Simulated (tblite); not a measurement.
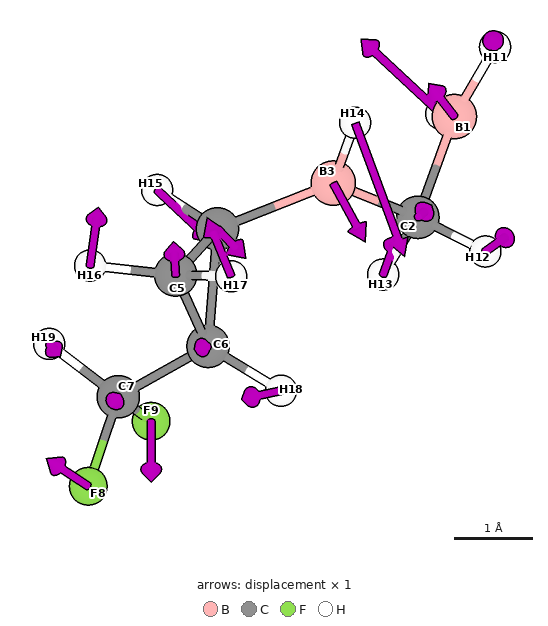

A relaxation of C$_{5}$H$_{10}$B$_{2}$F$_{2}$. The starting structure is drawn; purple arrows show the displacements, at their true length. The two geometries are superimposed by the best rigid fit.

The picture is a ball-and-stick view, seen from a free direction.

Method: GFN2-xTB geometry optimisation, gas phase (tblite). 

### Atoms of which element are displaced furthest, and by how much?

Hydrogen: up to 1.85 Å, against 1.11 Å for fluorine.

### Describe the change and its energy.

The atom that moves furthest after the best rigid fit is an H atom (1.85 Å). Largest moves by element: H 1.85 Å, F 1.11 Å, B 0.90 Å, C 0.62 Å. Some distances before and after: B–C 1.601 → 1.553 Å, C–C 1.523 → 1.486 Å, C–H 1.122 → 1.086 Å, C–F 1.380 → 1.359 Å. Among the angles between lasting bonds that change: H–C–H 122.2° → 113.9°, C–C–H 119.9° → 112.8°, B–C–C 115.5° → 120.9°. Among other motions, torsion angles change about B–C by about 85°, B–C by about 30°, B–C by about 30°. After 201 geometry steps the energy has fallen by 0.513 eV.

Cost: the GFN2-xTB geometry optimisation behind this (19 atoms in its input) needed 4 s of wall time on one thread of Intel Xeon at 2.5 GHz, with a peak memory of 0.18 GiB. The host was shared with other jobs, which can slow a run.
